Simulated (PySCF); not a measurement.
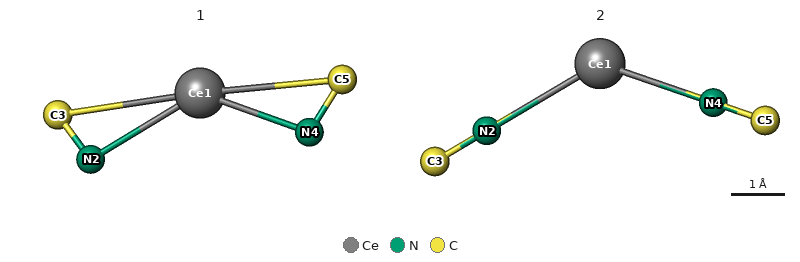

Two geometries of CeC$_{2}$N$_{2}$, drawn at one scale. One is the start of a relaxation, the other its converged end. Style: ball-and-stick. Shown at a tilt.

The calculation used RKS PBE0, Ce lcecp-0-SVP with ECP48, N def2-SVP, C def2-SVP; non-relativistic Hamiltonian with scalar-relativistic core potentials; density fitting in PySCF. (symmetry kept (C2v))

Q: Which one is relaxed?

A: Structure 1 is the relaxed one. The largest moves after the best rigid fit, 0.99 Å, are those of C3 and C5. Largest moves by element: C 0.99 Å, Ce 0.58 Å, N 0.58 Å. Among the contacts that change: Ce1–C3 3.754 → 2.952 Å, Ce1–N2 2.574 → 2.498 Å. Bond angles that change, for instance: Ce1–N2–C3 180.0° → 100.5°. Over 49 geometry steps the energy falls by 4.85 kcal/mol. The largest force component goes from 1.2 to 0.0055 eV/Å. The forces were under the threshold at step 31 (counted from 0), but the run went on from there.

Run time: the PySCF run behind this (5 atoms in its input) took 95 s of wall time on 2 threads of AMD EPYC 9R45 (Zen 5). The host was shared, so the time is rough.
